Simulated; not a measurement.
**Single-point calculation of GaSb**

The run: single-point calculation of GaSb (slab, 4 atoms in the cell). Method and program: DFT PBE+D3(BJ), scalar-relativistic, plane waves, PAW, PAW set soft_1, no spin polarisation.

Figures and captions count atoms from 1; the log counts them from 0 in places.

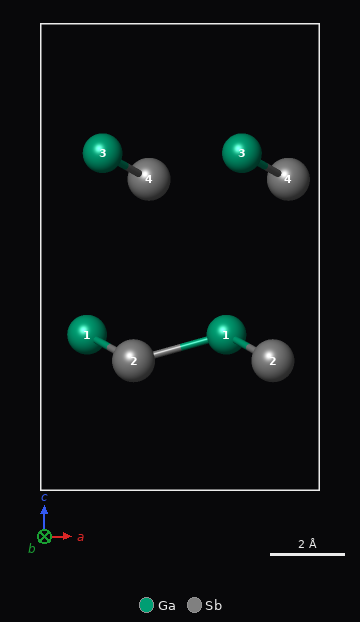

*The structure as given in the input (ball-and-stick view of the 2 × 1 repeat of the cell, with the vacuum cut short, along the b axis; atoms are numbered from 1 in the order of the input).*

Near neighbours in the crystal (not all of them lie inside the picture): Ga has 3 Sb at 2.61 Å; Sb has 3 Ga at 2.61 Å.

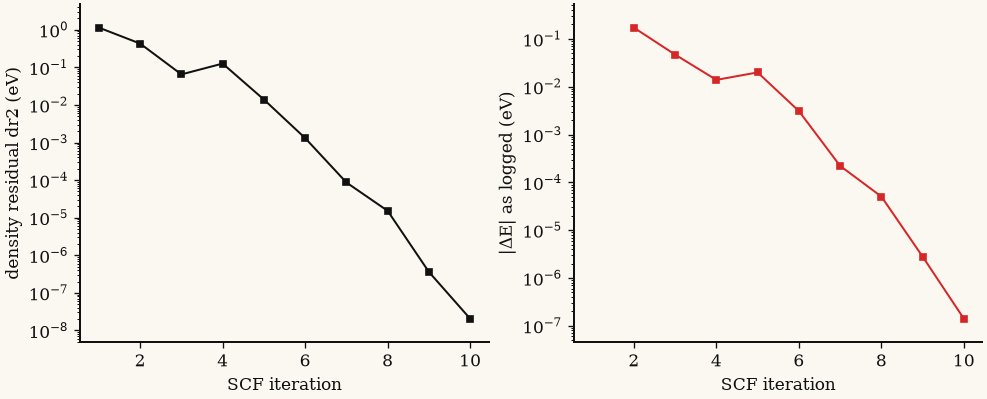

*Convergence of the self-consistent field: density residual dr2 and size of the energy change against the SCF iteration.*

The residual falls almost steadily, with no more than small rises.

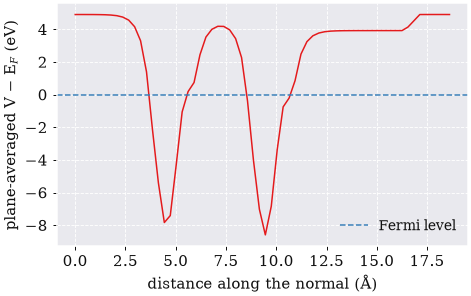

*Plane average of the electrostatic potential energy of an electron across the cell, from the Fermi level.*

The vacuum level lies 3.92 eV above the Fermi level on the upper side and 4.90 eV on the lower.

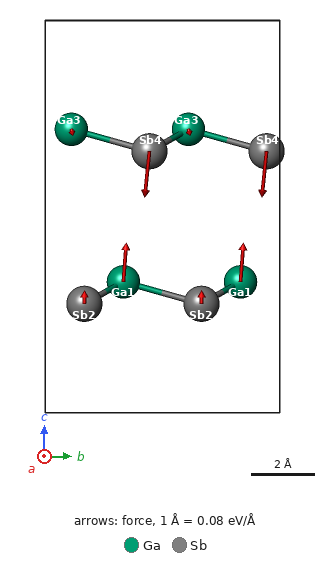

*Forces on the atoms as red arrows (ball-and-stick view of the 1 × 2 repeat of the cell, with the vacuum cut short, along the a axis; atoms are numbered from 1 in the order of the input).*

The largest act on Sb4 (0.12 eV/Å); Ga1 (0.10 eV/Å). The geometry is not a stationary point of this energy.

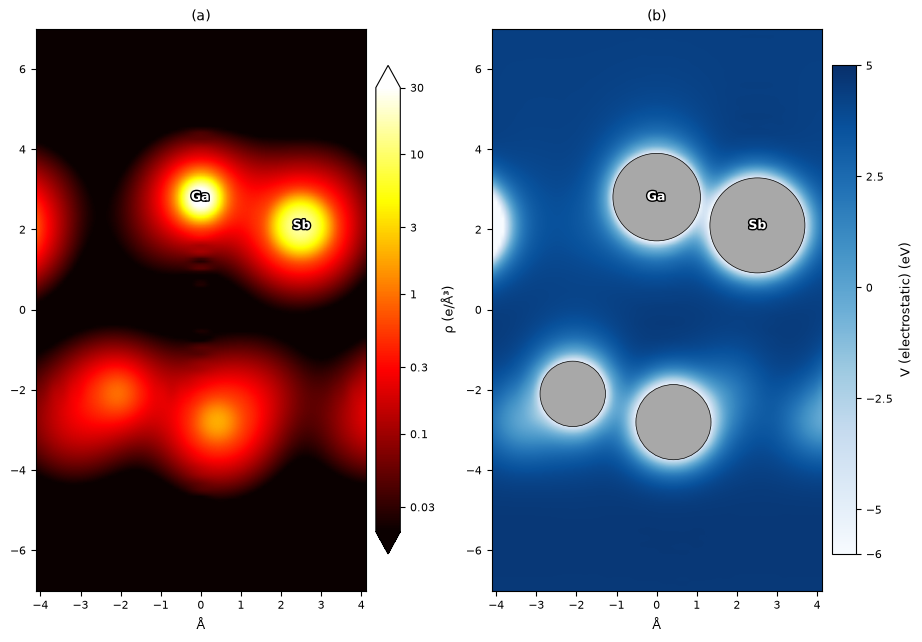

*(a) valence charge density (pseudo); (b) electrostatic potential (local pseudopotential plus Hartree) felt by an electron on the (110) plane of the calculation cell, a cut from vacuum to vacuum. Grey discs, where drawn, cover atomic cores.*

The section cuts through Ga and Sb sites. Ga–Sb (2.61 Å): ρ is about 0.44 e/Å³ halfway. The density dies away to nearly zero in the vacuum. The fields are those of the smooth PAW valence density.

The input and output of the run follow.

**Input**
```yaml
crystal:
  lattice:
    - [4.3491655207, 0.0, 0.0]
    - [-2.1745827604, 3.7664878262, 0.0]
    - [0.0, 0.0, 18.9102906451]
  atoms:
    - { symbol: Ga, position: [0.3333333333, 0.6666666667, 0.2752546442] }
    - { symbol: Sb, position: [0.6666666667, 0.3333333333, 0.2379656709] }
    - { symbol: Ga, position: [0.4444444444, 1.2222222222, 0.5346449103] }
    - { symbol: Sb, position: [0.7777777778, 0.8888888889, 0.497355937] }
basis:
  ecutwfc: 420
kpoints:
  mp_grid: { grid: [6, 6, 1] }
hamiltonian:
  xc: pbe
  pseudopotentials: { kind: paw, paw: { folder: soft_1 } }
  dispersion: d3bj
scf:
  occupations: { method: gaussian, width: 0.05 }
output:
  forces: true
  eigenvalues: true
  write_density: true
  write_potential: true
  elf: true
  volumetric_format: npy
efield:
  axis: 3
  dipole_correction: true
  ramp_width: 0.04
```

Command:
```bash
dft run input.yaml --threads 1 --pin off --max-ram 3072MiB --backend cpu --events-out ev --progress --plain --runs-dir out
```

**Log**
```
Engine: dft, aarch64-unknown-linux-gnu
Pseudopotentials: kind: paw
Pseudopotential: Ga, paw, valence charge 13, recommended cutoff 420 eV (normal), [file]
Pseudopotential: Sb, paw, valence charge 15, recommended cutoff 420 eV (normal), [file]
Functional definition: PBE
  parameter kappa = 0.804
  parameter beta = 0.06672455060314922
  exchange = pbe_x(kappa = kappa, mu = beta*pi^2/3)
  correlation = pbe_c(beta = beta)
Crystal: 4 atoms, lattice volume = 309.771 Å³
Basis set: ecut = 420 eV, 6069 PW (Γ), exchange–correlation on 60×60×256 points (8 copies of the dense FFT grid, shifted against one another)
Bands: 34, of which v1, the nominal top of the filled ones, is band 28 counted from 1 (27 counted from 0)
Symmetry: 2 space group operations
Space group: Cm (ITA 8), of the structure as read, at distance tolerance 6.8e-5 Å
k-points: 13 of 36 (time reversal used)
Non-local potential: Ga, projectors of the file, l = 0: 2, l = 1: 2, l = 2: 3, l = 3: 1
Non-local potential: Sb, projectors of the file, l = 0: 2, l = 1: 2, l = 2: 2, l = 3: 1
PAW form: soft (Blöchl's): semilocal exchange-correlation on the pseudo side does not see the compensation charge
PAW one-centre angular grid: Ga, 590 points (default); XC on 64 Gauss nodes
PAW one-centre angular grid: Sb, 590 points (default); XC on 64 Gauss nodes
Initial density: superposition of atomic densities (neutral atoms: chi_scale 0, normalization atom)
Initial wavefunctions: pseudopotential atomic-orbital guess
Functional: x = pbe(κ = 0.804, μ = 0.2195149727645171), c = pbe(β = 0.06672455060314922)
iter 1 solved again at ethr=2.04e-3 eV; its pass at ethr=3.10e-3 eV (dr2=1.14e0 eV) is discarded
SCF iter   1: F=—  HF=-20535.265011 eV  |F-HF|=—  |Δ(HF+E_count)|=         —  Δρ=1.69e-2  dr2=1.14e0  ethr=2.04e-3  p=-0.000 e·Å  D=-8.10e-7 V/Å  ΔV_dip=0.00 eV  dr2_dipole=8.38e-2  V_vac-E_F(+/−)=5.47/5.47 eV  ⟨swp⟩=1.0  Hψ=2456  notcnv=0
efield: sawtooth ramp at fractional position 0.8663 (placed from the atoms, in the widest stretch of the axis that holds none; the zero of the levels goes with the place), width 0.0400; the density the first Hamiltonian is built on has a dipole p = -0.000 e·Å; the dipole correction subtracts the counter field D = -8.10e-7 V/Å, which shifts the + side's vacuum level by +0.00 eV against the − side's; the planar-averaged density in the ramp window peaks in size at 6.4e-7 e/Å³
preconditioner: auto → Resta (q_TF=auto, 2.052 Å⁻¹)  ε∞=1.9  [insulator: Δε(μ)=0.813 eV  Ē_g=13.032 eV  σ=0.050 eV  W_gap=1.00  n_scr=54 (ndim 8)  ℏωp=12.7 eV  f_vac=0.502  D(μ)=0.00/eV (n_scr^D=0)  ε∞_Penn≈1.9  vacuum switching on, ρ_ref=1.2e-2 e/Å³]
SCF iter   2: F=—  HF=-20535.092871 eV  |F-HF|=—  |Δ(HF+E_count)|=   1.72e-1  Δρ=9.14e-3  dr2=4.29e-1  ethr=2.04e-3  p=0.156 e·Å  D=9.14e-2 V/Å  ΔV_dip=-1.73 eV  dr2_dipole=1.33e-1  V_vac-E_F(+/−)=4.02/5.75 eV  ⟨swp⟩=3.9  Hψ=1186  notcnv=0  defer=18
preconditioner: auto → LDOS  [insulator: Δε(μ)=0.349 eV  Ē_g=13.276 eV  σ=0.050 eV  W_gap=0.68  n_scr=54 (ndim 8)  ℏωp=12.7 eV  f_vac=0.512  D(μ)=1.85/eV (n_scr^D=6)  ε∞_Penn≈1.9  β→1.0]
SCF iter   3: F=—  HF=-20535.045956 eV  |F-HF|=—  |Δ(HF+E_count)|=   4.69e-2  Δρ=2.81e-3  dr2=6.49e-2  ethr=7.67e-4  p=0.107 e·Å  D=6.23e-2 V/Å  ΔV_dip=-1.18 eV  dr2_dipole=1.15e-5  V_vac-E_F(+/−)=4.03/5.21 eV  ⟨swp⟩=3.8  Hψ=885  notcnv=0  defer=21
SCF iter   4: F=—  HF=-20535.059811 eV  |F-HF|=—  |Δ(HF+E_count)|=   1.39e-2  Δρ=2.50e-3  dr2=1.26e-1  ethr=1.16e-4  p=0.106 e·Å  D=6.20e-2 V/Å  ΔV_dip=-1.17 eV  dr2_dipole=3.93e-3  V_vac-E_F(+/−)=3.68/4.85 eV  ⟨swp⟩=3.3  Hψ=972  notcnv=0  defer=21
SCF iter   5: F=—  HF=-20535.039942 eV  |F-HF|=—  |Δ(HF+E_count)|=   1.99e-2  Δρ=1.10e-3  dr2=1.39e-2  ethr=1.16e-4  p=0.102 e·Å  D=5.93e-2 V/Å  ΔV_dip=-1.12 eV  dr2_dipole=2.54e-3  V_vac-E_F(+/−)=3.82/4.94 eV  ⟨swp⟩=2.8  Hψ=572  notcnv=0  defer=22
SCF iter   6: F=—  HF=-20535.036847 eV  |F-HF|=—  |Δ(HF+E_count)|=   3.10e-3  Δρ=2.51e-4  dr2=1.31e-3  ethr=2.49e-5  p=0.096 e·Å  D=5.59e-2 V/Å  ΔV_dip=-1.06 eV  dr2_dipole=4.45e-4  V_vac-E_F(+/−)=3.87/4.93 eV  ⟨swp⟩=2.0  Hψ=693  notcnv=0  defer=22
SCF iter   7: F=—  HF=-20535.036626 eV  |F-HF|=—  |Δ(HF+E_count)|=   2.21e-4  Δρ=6.38e-5  dr2=8.64e-5  ethr=2.35e-6  p=0.091 e·Å  D=5.34e-2 V/Å  ΔV_dip=-1.01 eV  dr2_dipole=3.87e-5  V_vac-E_F(+/−)=3.91/4.92 eV  ⟨swp⟩=2.0  Hψ=470  notcnv=0  defer=22
SCF iter   8: F=—  HF=-20535.036677 eV  |F-HF|=—  |Δ(HF+E_count)|=   5.05e-5  Δρ=3.85e-5  dr2=1.52e-5  ethr=1.54e-7  p=0.090 e·Å  D=5.27e-2 V/Å  ΔV_dip=-1.00 eV  dr2_dipole=8.60e-6  V_vac-E_F(+/−)=3.91/4.91 eV  ⟨swp⟩=2.0  Hψ=672  notcnv=0  defer=22
SCF iter   9: F=—  HF=-20535.036674 eV  |F-HF|=—  |Δ(HF+E_count)|=   2.80e-6  Δρ=8.31e-6  dr2=3.60e-7  ethr=2.72e-8  p=0.089 e·Å  D=5.21e-2 V/Å  ΔV_dip=-0.99 eV  dr2_dipole=4.57e-8  V_vac-E_F(+/−)=3.92/4.90 eV  ⟨swp⟩=2.2  Hψ=669  notcnv=0  defer=22
SCF iter  10: F=-20535.036674 eV  HF=-20535.036674 eV  |F-HF|=1.67e-8  |Δ(HF+E_count)|=   1.41e-7  Δρ=2.61e-6  dr2=2.05e-8  ethr=1.79e-10  p=0.089 e·Å  D=5.21e-2 V/Å  ΔV_dip=-0.99 eV  dr2_dipole=5.27e-10  V_vac-E_F(+/−)=3.92/4.90 eV  ⟨swp⟩=18.2  Hψ=3913  notcnv=0
SCF 1 converged in 10 iterations: F = -20535.036674 eV  dr2 = 2.05e-8
  greatest PAW one-centre occupation: 0.995 electrons in one spin orbital (limit 2), on the Sb atom at site 3 (counted from 0), in its partial waves of l = 2
WARN: The output density's exchange-correlation potential varies sharply where the density is thin. Do not read a vacuum level from v_tot or v_xc, or from such a field of the output density. On a cell that repeats whose density bears no net charge and no dipole along the vacuum's axis use v_es (v_loc + v_h of the components); under efield.dipole_correction with no amplitude use v_es + v_field, which holds any external_charges[].barrier, or the levels of the report's work_function block, which leave it out; under a non-zero efield.amplitude the vacuum is tilted and has no level; on a cell that repeats and bears such a dipole with no correction it is tilted too, and efield.dipole_correction with no amplitude gives each side of its ramp a level where efield: is served; in a cell that repeats whose density bears a net charge (total_charge, or a fill off its count) it is curved and has none; of a slab under crystal.periodic whose density bears no net charge use v_es, which has a level on each side, short of where the two are joined; of another it falls or rises all the way out and has none; of a slab beside external_charges read slab_vacuum_level instead, which it has where they leave it neutral. The grid or the basis barely resolves most such structure, and the values can differ between equally converged runs; as a rule a tighter scf.convergence.dr2_threshold does not remove it. Where the density itself ripples (under the LDA too) a higher basis.ecutwfc lessens it. The files hold the spikes' plane waves up to the density's cutoff. Files: v_tot_of_output_density and the like, and their columns of v_z.tsv (output.write_potential); v_xc_of_output_density and the like, and their columns of v_comp_z.tsv (output.write_potential_components). Measured: with its Gaussian average of σ = 0.25 Å subtracted twice, the exchange-correlation potential is over 0.1 eV at 89 of the grid points where the equally averaged density (valence and model cores) is under 1e-3 e/Å³, and 0.262 eV at the most among them, at an averaged density of 5.3e-8 e/Å³. The input density's (outcome.potential() and, of a run that writes arrays, v_tot and v_xc) is over 0.1 eV, so measured, at 3 points of its own thin density, 0.106 eV at the most. See output.write_potential in the manual, Limitations
SCF converged after 10 iterations
Free energy (F): -20535.036674 eV
Harris-Foulkes:  -20535.036674 eV  (|F-HF|=1.67e-8)
Internal energy: -20535.036674 eV  (E = F + TS)
E sigma→0 (E₀):  -20535.036674 eV
Fermi energy:    0.060875 eV
Dipole field:    D = 0.052085 V/Å  (p = 0.089164 e·Å, saw-weighted, corrected)
Work function:   Φ+ = 3.9188 eV   Φ− = 4.9037 eV
Levels:          The Fermi level and band energies are counted from a zero that moves with the ramp; work functions are not
--- Per-component energies (eV) ---
  E_band       = -936.811384
  E_kinetic    = 546.163472
  E_local      = -23925.227809  (includes V_loc(G=0)·N_el)
  E_nonlocal   = 590.306742
  E_hartree    = 11830.477180
  E_xc         = -321.074017
  E_vxc        = -288.772124  (∫ρ·V_xc dr)
  E_paw        = -13066.072988  (= ΣΔE_a)
  E_vpaw       = -1520.314273  (= ΣTr[D̂ρ^β])
  E_aug_tail   = -0.000115  (compensation charges beyond the density's cutoff)
  E_efield     = 0.002322  (sawtooth field / dipole correction)
  E_vefield    = 0.078098  (∫n·V_field dr)
  E_ewald      = 3811.109299
  E_disp       = -0.720761  (pairwise vdW)
  E_smearing   = -0.000000  (= −TS)
  E_closure    = 0.000000  (closes the sum)
  Σ components = -20535.036674   (vs F -20535.036674, Δ=0.00e0)
--- Forces (eV/Å), atoms counted from 1 ---
  atom   1  Ga     0.01317396     0.00760599     0.10161782
  atom   2  Sb     0.00070492     0.00040698     0.03556958
  atom   3  Ga     0.00729723     0.00421306    -0.01717840
  atom   4  Sb    -0.02117446    -0.01222508    -0.12002133
  max |Σ_I F_I| component: 1.23e-5 eV/Å
--- Band table (eV; the first three rows and the last of 13) ---
  k-point 0: bands = ["-28.6950", "-28.6950", "-28.6601", "-28.6557", "-28.6554", "-28.2082", "-28.2081", "-28.1723", "-28.1684", "-28.1677", "-15.2133", "-15.1574", "-15.1572", "-15.0935", "-15.0932", "-14.7277", "-14.6720", "-14.6716", "-14.6085", "-14.6085", "-10.5900", "-10.0997", "-3.3152", "-2.5857", "-0.6578", "-0.6549", "-0.1700", "-0.1682", "0.2871", "0.7768", "2.1701", "3.4183", "3.5633", "3.5739"]
  k-point 1: bands = ["-28.6952", "-28.6940", "-28.6594", "-28.6559", "-28.6554", "-28.2084", "-28.2071", "-28.1716", "-28.1685", "-28.1679", "-15.2087", "-15.1612", "-15.1576", "-15.0957", "-15.0889", "-14.7231", "-14.6759", "-14.6719", "-14.6109", "-14.6040", "-10.3445", "-9.8544", "-3.6616", "-3.1414", "-2.0532", "-1.4332", "-1.1001", "-0.6131", "1.5442", "2.0477", "2.3036", "3.3065", "3.7623", "4.2028"]
  k-point 2: bands = ["-28.6958", "-28.6919", "-28.6581", "-28.6566", "-28.6554", "-28.2090", "-28.2051", "-28.1702", "-28.1689", "-28.1680", "-15.1991", "-15.1695", "-15.1582", "-15.1007", "-15.0795", "-14.7135", "-14.6842", "-14.6725", "-14.6159", "-14.5947", "-9.6810", "-9.1918", "-5.3729", "-4.8853", "-1.8539", "-1.7386", "-1.2515", "-1.1522", "1.0742", "1.6349", "2.0157", "2.7237", "4.2722", "5.0971"]
  k-point 12: bands = ["-28.6961", "-28.6909", "-28.6574", "-28.6566", "-28.6555", "-28.2091", "-28.2041", "-28.1699", "-28.1694", "-28.1676", "-15.1933", "-15.1746", "-15.1582", "-15.1038", "-15.0746", "-14.7080", "-14.6888", "-14.6730", "-14.6185", "-14.5899", "-9.1413", "-8.6529", "-6.3832", "-5.8933", "-1.9921", "-1.5027", "-1.3695", "-0.6603", "0.5198", "1.1669", "1.6557", "2.1770", "4.8838", "5.8085"]
```

**Key numbers**

- outcome: converged
- electrons treated: 56
- free energy: −20535.0367 eV
- work function, top face: 3.92 eV
- work function, bottom face: 4.90 eV
- Fermi energy: 0.061 eV
- gap on the k-point mesh: 0.46 eV
- work function (upper face): 3.92 eV
- largest force (length of the vector): 0.122 eV/Å
- hardware: 1 thread of Arm Neoverse V1, 24 GiB of memory available, shared host
- wall time: 18 s
- peak memory: 0.47 GiB

Warnings of the run: the exchange-correlation potential is rough where the density is thin.
